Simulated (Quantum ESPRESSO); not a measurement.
# two Cr on Al sites of AlN, 4.37 Å apart: parallel and opposed starts, part 2 of 2

A self-consistent run ends on one state, which hangs on the start. Several orders of two Cr on Al sites of AlN, 4.37 Å apart are started in Quantum ESPRESSO and their energies compared.

Quantum ESPRESSO 7.5; PBE; plane waves with GBRV 1.5 PBE potentials, no spin-orbit coupling.

So far: Set-up; Run 1, typed as ferro ++.

## 3. Run 2 (antiferro +−)

pw.in

```
&CONTROL
  calculation = 'scf'
  prefix = 'pwscf'
  outdir = './tmp'
  pseudo_dir = './pseudo'
  disk_io = 'nowf'
/
&SYSTEM
  ibrav = 0
  celldm(1) = 8
  nat = 16
  ntyp = 4
  ecutwfc = 40
  ecutrho = 280
  nbnd = 60
  occupations = 'smearing'
  smearing = 'fd'
  degauss = 0.00367493
  nspin = 2
  starting_magnetization(1) = 0.2857
  starting_magnetization(2) = 0
  starting_magnetization(3) = 0
  starting_magnetization(4) = -0.2857
/
&ELECTRONS
  conv_thr = 3.2d-08
  electron_maxstep = 150
  mixing_beta = 0.3
/
ATOMIC_SPECIES
Cr1    51.9961 cr_pbe_v1.5.uspp.F.UPF
Al     26.9815 al_pbe_v1.uspp.F.UPF
N      14.0070 n_pbe_v1.2.uspp.F.UPF
Cr2    51.9961 cr_pbe_v1.5.uspp.F.UPF
CELL_PARAMETERS alat
   1.4702069249588    0.0000000000000    0.0000000000000
  -0.7351034624794    1.2732365191053    0.0000000000000
   0.0000000000000    0.0000000000000    1.1768269441107
ATOMIC_POSITIONS crystal
Cr1     0.1666666700    0.3333333300    0.0000000000
Al      0.3333333300    0.1666666700    0.5000000000
N       0.1666666700    0.3333333300    0.3820000000
N       0.3333333300    0.1666666700    0.8820000000
Al      0.1666666700    0.8333333300    0.0000000000
Al      0.3333333300    0.6666666700    0.5000000000
N       0.1666666700    0.8333333300    0.3820000000
N       0.3333333300    0.6666666700    0.8820000000
Al      0.6666666700    0.3333333300    0.0000000000
Al      0.8333333300    0.1666666700    0.5000000000
N       0.6666666700    0.3333333300    0.3820000000
N       0.8333333300    0.1666666700    0.8820000000
Al      0.6666666700    0.8333333300    0.0000000000
Cr2     0.8333333300    0.6666666700    0.5000000000
N       0.6666666700    0.8333333300    0.3820000000
N       0.8333333300    0.6666666700    0.8820000000
K_POINTS automatic
5 5 5 0 0 0
```

On the command line:

```console
$ OMP_NUM_THREADS=1 mpirun -n 4 pw.x -nk 4 -in pw.in > pw.out
```

The log of the run:

```text
[banner, memory and clock lines left out]
Program PWSCF v.7.5 starts

     Message from routine setup:
     using ibrav=0 with symmetry is DISCOURAGED, use correct ibrav instead

     bravais-lattice index     =            0
     lattice parameter (alat)  =       8.0000  a.u.
     unit-cell volume          =    1127.8987 (a.u.)^3
     number of atoms/cell      =           16
     number of atomic types    =            4
     number of electrons       =        86.00
     number of Kohn-Sham states=           60
     kinetic-energy cutoff     =      40.0000  Ry
     charge density cutoff     =     280.0000  Ry
     scf convergence threshold =      3.2E-08
     mixing beta               =       0.3000
     number of iterations used =            8  plain     mixing
     Exchange-correlation=  SLA  PW   PBX  PBC
                           (   1   4   3   4   0   0   0)

     celldm(1)=   8.000000  celldm(2)=   0.000000  celldm(3)=   0.000000
     celldm(4)=   0.000000  celldm(5)=   0.000000  celldm(6)=   0.000000

     crystal axes: (cart. coord. in units of alat)
               a(1) = (   1.470207   0.000000   0.000000 )
               a(2) = (  -0.735103   1.273237   0.000000 )
               a(3) = (   0.000000   0.000000   1.176827 )

     reciprocal axes: (cart. coord. in units 2 pi/alat)
               b(1) = (  0.680176  0.392700 -0.000000 )
               b(2) = (  0.000000  0.785400  0.000000 )
               b(3) = (  0.000000 -0.000000  0.849743 )

     PseudoPot. # 1 for Cr read from file:
     cr_pbe_v1.5.uspp.F.UPF
     Pseudo is Ultrasoft + core correction, Zval = 14.0

     PseudoPot. # 2 for Al read from file:
     al_pbe_v1.uspp.F.UPF
     Pseudo is Ultrasoft + core correction, Zval =  3.0

     PseudoPot. # 3 for N  read from file:
     n_pbe_v1.2.uspp.F.UPF
     Pseudo is Ultrasoft + core correction, Zval =  5.0

     PseudoPot. # 4 for Cr read from file:
     cr_pbe_v1.5.uspp.F.UPF
     Pseudo is Ultrasoft + core correction, Zval = 14.0

     atomic species   valence    mass     pseudopotential
     Cr1              14.00    51.99610     Cr( 1.00)
     Al                3.00    26.98150     Al( 1.00)
     N                 5.00    14.00700     N ( 1.00)
     Cr2              14.00    51.99610     Cr( 1.00)

     Starting magnetic structure
     atomic species   magnetization
     Cr1             0.286
     Al              0.000
     N               0.000
     Cr2            -0.286

      6 Sym. Ops. (no inversion) found ( 4 have fractional translation)

   Cartesian axes

     site n.     atom                  positions (alat units)
         1        Cr1    tau(   1) = (   0.0000000   0.4244122   0.0000000  )
         2        Al     tau(   2) = (   0.3675517   0.2122061   0.5884135  )
         3        N      tau(   3) = (   0.0000000   0.4244122   0.4495479  )
         4        N      tau(   4) = (   0.3675517   0.2122061   1.0379614  )
         5        Al     tau(   5) = (  -0.3675517   1.0610304   0.0000000  )
         6        Al     tau(   6) = (  -0.0000000   0.8488244   0.5884135  )
         7        N      tau(   7) = (  -0.3675517   1.0610304   0.4495479  )
         8        N      tau(   8) = (  -0.0000000   0.8488244   1.0379614  )
         9        Al     tau(   9) = (   0.7351035   0.4244122   0.0000000  )
        10        Al     tau(  10) = (   1.1026552   0.2122061   0.5884135  )
        11        N      tau(  11) = (   0.7351035   0.4244122   0.4495479  )
        12        N      tau(  12) = (   1.1026552   0.2122061   1.0379614  )
        13        Al     tau(  13) = (   0.3675517   1.0610304   0.0000000  )
        14        Cr2    tau(  14) = (   0.7351035   0.8488244   0.5884135  )
        15        N      tau(  15) = (   0.3675517   1.0610304   0.4495479  )
        16        N      tau(  16) = (   0.7351035   0.8488244   1.0379614  )

     number of k points=    19  Fermi-Dirac smearing, width (Ry)=  0.0037
                       cart. coord. in units 2pi/alat
        k(    1) = (   0.0000000   0.0000000   0.0000000), wk =   0.0080000
        k(    2) = (   0.0000000   0.0000000   0.1699485), wk =   0.0160000
        k(    3) = (   0.0000000   0.0000000   0.3398970), wk =   0.0160000
        k(    4) = (   0.0000000   0.1570800   0.0000000), wk =   0.0480000
        k(    5) = (   0.0000000   0.1570800   0.1699485), wk =   0.0480000
        [... 14 further k-points ...]

     Dense  grid:    89175 G-vectors     FFT dimensions: (  64,  64,  54)

     Smooth grid:    38515 G-vectors     FFT dimensions: (  48,  48,  40)

     Check: negative core charge=   -0.000002
     Generating pointlists ...
     new r_m :   0.1842 (alat units)  1.4736 (a.u.) for type    1
     new r_m :   0.1842 (alat units)  1.4736 (a.u.) for type    2
     new r_m :   0.1842 (alat units)  1.4736 (a.u.) for type    3
     new r_m :   0.1842 (alat units)  1.4736 (a.u.) for type    4

     Initial potential from superposition of free atoms

     starting charge      83.9851, renormalised to      86.0000

     negative rho (up, down):  8.492E-04 8.492E-04
     Starting wfcs are   76 randomized atomic wfcs

     Self-consistent Calculation

     iteration #  1     ecut=    40.00 Ry     beta= 0.30
     Davidson diagonalization with overlap
     ethr =  1.00E-02,  avg # of iterations =  3.3

     negative rho (up, down):  1.409E-03 1.409E-03

     total energy              =    -552.88184548 Ry
     estimated scf accuracy    <       3.82736835 Ry

     total magnetization       =    -0.00 Bohr mag/cell
     absolute magnetization    =     6.12 Bohr mag/cell

     iteration #  2     ecut=    40.00 Ry     beta= 0.30
     Davidson diagonalization with overlap
     ethr =  4.45E-03,  avg # of iterations =  2.0

     negative rho (up, down):  1.985E-03 1.985E-03

     total energy              =    -553.32228574 Ry
     estimated scf accuracy    <       0.53030756 Ry

     total magnetization       =     0.00 Bohr mag/cell
     absolute magnetization    =     6.45 Bohr mag/cell

     [... further iterations left out ...]

     iteration # 12     ecut=    40.00 Ry     beta= 0.30
     Davidson diagonalization with overlap
     ethr =  3.86E-10,  avg # of iterations =  2.7

     negative rho (up, down):  3.560E-03 3.561E-03

     total energy              =    -553.45769489 Ry
     estimated scf accuracy    <       0.00000010 Ry

     total magnetization       =     0.00 Bohr mag/cell
     absolute magnetization    =     6.15 Bohr mag/cell

     iteration # 13     ecut=    40.00 Ry     beta= 0.30
     Davidson diagonalization with overlap
     ethr =  1.16E-10,  avg # of iterations =  2.0

     negative rho (up, down):  3.560E-03 3.560E-03

     Magnetic moment per site  (integrated on atomic sphere of radius R)
     atom   1 (R=0.184)  charge= 10.7417  magn=  2.0910
     atom   2 (R=0.184)  charge=  0.4631  magn= -0.0022
     atom   3 (R=0.184)  charge=  4.1688  magn= -0.0098
     atom   4 (R=0.184)  charge=  4.1679  magn= -0.0124
     atom   5 (R=0.184)  charge=  0.4631  magn=  0.0022
     atom   6 (R=0.184)  charge=  0.4631  magn= -0.0022
     atom   7 (R=0.184)  charge=  4.1679  magn=  0.0124
     atom   8 (R=0.184)  charge=  4.1679  magn= -0.0124
     atom   9 (R=0.184)  charge=  0.4631  magn=  0.0022
     atom  10 (R=0.184)  charge=  0.4631  magn= -0.0022
     atom  11 (R=0.184)  charge=  4.1679  magn=  0.0124
     atom  12 (R=0.184)  charge=  4.1679  magn= -0.0124
     atom  13 (R=0.184)  charge=  0.4631  magn=  0.0022
     atom  14 (R=0.184)  charge= 10.7416  magn= -2.0909
     atom  15 (R=0.184)  charge=  4.1679  magn=  0.0124
     atom  16 (R=0.184)  charge=  4.1688  magn=  0.0098

     End of self-consistent calculation

     [... lines left out ...]
     the Fermi energy is    11.2399 ev

!    total energy              =    -553.45769510 Ry
     estimated scf accuracy    <       0.00000003 Ry
     smearing contrib. (-TS)   =      -0.00297266 Ry
     internal energy E=F+TS    =    -553.45472243 Ry

     The total energy is F=E-TS. E is the sum of the following terms:
     one-electron contribution =    -269.75311120 Ry
     hartree contribution      =     182.15967802 Ry
     xc contribution           =    -115.46508011 Ry
     ewald contribution        =    -350.39620914 Ry

     total magnetization       =     0.00 Bohr mag/cell
     absolute magnetization    =     6.15 Bohr mag/cell

     convergence has been achieved in  13 iterations
```

Run time: 91 s. Hardware: 4 MPI ranks of Intel Xeon at 2.70GHz, shared host; peak memory 0.99 GiB; 6 min of CPU time.

Spin moment in the atom's sphere by atom:

```tsv
atom	spin moment in the atom's sphere (μB)
Cr1	2.09
Al2	0.00
N3	-0.01
N4	-0.01
Al5	0.00
Al6	0.00
N7	0.01
N8	-0.01
Al9	0.00
Al10	0.00
N11	0.01
N12	-0.01
Al13	0.00
Cr14	-2.09
N15	0.01
N16	0.01
```

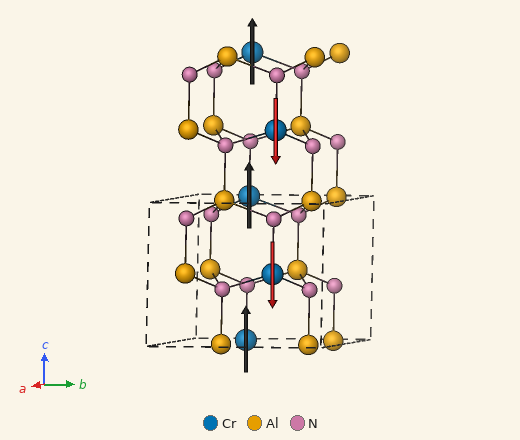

Spin moment in the atom's sphere as arrows, the longest 2.09 μB. Up and down stand for the sign. Arrows give size and sign along the axis of quantisation, drawn up and down the page. The two directions have two colours. 1×1×2 cells are drawn. Some periodic images of atoms are drawn too.

Read from the output:

* smearing term TS: 0.04045 eV
* magnetization: 0 μB
* absolute magnetization: 6.147 μB
* final state: antiferromagnetic

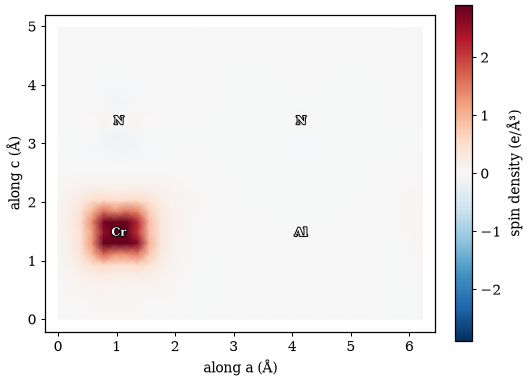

Spin density in the ac plane at fractional y = 0.333, with atoms of Cr and N and Al within 0.2 Å of it. The map starts off the cell's origin, so that atoms lie inside it.

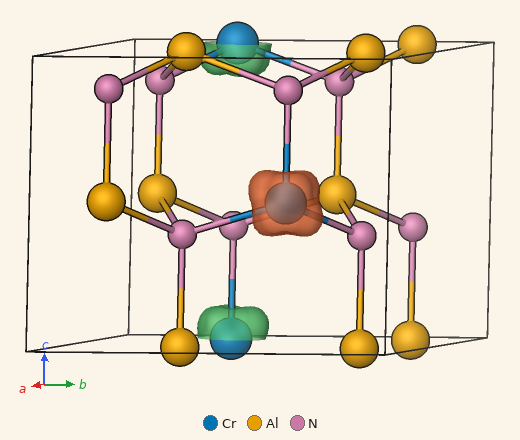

Surfaces of spin density = ±0.65 e/Å³, which hold about 50 % of the integral of its size. The two colours are the two signs.

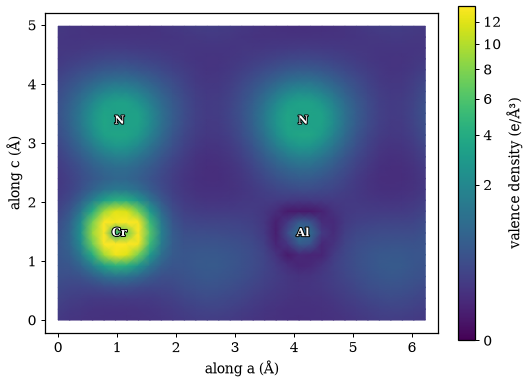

Valence density in the ac plane at fractional y = 0.333, with atoms of Cr and N and Al within 0.2 Å of it. It is the smooth field of the valence electrons, not physical close to the nuclei. The map starts off the cell's origin, so that atoms lie inside it. The colour scale is stretched toward low values.

## 4. The states side by side

An order is kept where moments of 0.15 μB or more survive with the typed signs; meshes match where a doubled cell samples the same k points as the first cell.

Orders:

```tsv
start	final state	typed order kept	energy over the lowest (meV a seeded atom)	largest site moment (μB)	net moment (μB a cell of the first run)	mesh matched	CPU time (s)
ferro ++	ferromagnetic	yes	0	2.11	6	yes	267.9
antiferro +-	antiferromagnetic	yes	19.36	2.091	0	yes	362
```

## 5. Results

```
lowest state found      : ferromagnetic (from ferro ++)
largest site moment     : 2.11 μB
next state with moments : antiferromagnetic, 19.4 meV a seeded atom higher
```

Only these 2 starts were compared; other wavevectors, canted and longer-period orders were not. No Hubbard term acts here. In such compounds local and semilocal functionals without one often delocalise the d electrons, and can shrink or lose moments and miss the size, sign and order of the couplings. The cell was built by rule and the atoms were not relaxed, which can move these energies.

[Logs and program files are shortened in this print: banners, set-up blocks, solver, clock and traceback lines can be left out without a mark of their own.]

[Logs are printed without paths, hosts, clocks, repeated set-up lines and the standing remarks that a program may print on its own settings, such as how far it seeks lower states.]

[Hosts, paths, dates, database ids (printed as entryN), source tags and the programs' standing remarks are cut or masked in the printed files.]

[Where a cell is said to come from a database of computed structures, the database is the Materials Project.]
